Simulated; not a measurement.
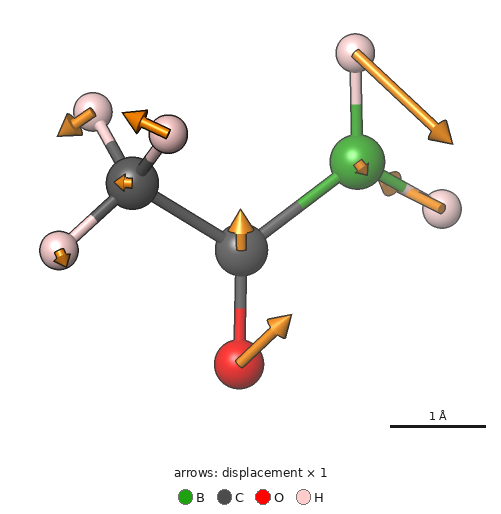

A relaxation of C$_{2}$H$_{5}$BO. The starting structure is drawn; orange arrows show the displacements, at their true length. The two geometries are superimposed by the best rigid fit.

Style: ball-and-stick. Shown at a tilt.

Theory: RKS PBE0-D4/def2-TZVP. Settings: force threshold 0.005 eV/Å; at most 200 steps.

**What happened in the run?**

An H atom moves most after the best rigid fit: 1.50 Å. Largest moves by element: H 1.50 Å, O 0.82 Å, C 0.46 Å, B 0.19 Å. Among the contacts that change: B–O 2.488 → 1.752 Å, B–C 1.606 → 1.522 Å, C–C 1.513 → 1.468 Å, B–H 1.165 → 1.194 Å. Among the angles between lasting bonds that change: B–C–O 123.0° → 78.0°, B–C–C 116.6° → 156.2°, C–C–O 120.4° → 125.8°. Among other motions, torsion angles change about B–C by about 90°. Over 19 accepted moves (20 points after the start) the energy falls by 41.1 kJ/mol. Largest force component: 0.62 eV/Å at the start, 0.0012 eV/Å at the end. The line search rejected the trial step at point 17 of the run, counted from 0.

Timing: the PBE0-D4/def2-TZVP relaxation behind this (9 atoms in its input) took 65 s (wall time) on 2 threads of Arm Neoverse V1. Launch command: `dft run in.yaml --threads 2 --pin off --events-out ev --progress --plain --max-ram 4352MiB`. The host was shared, so the time is rough. The program was a development build.
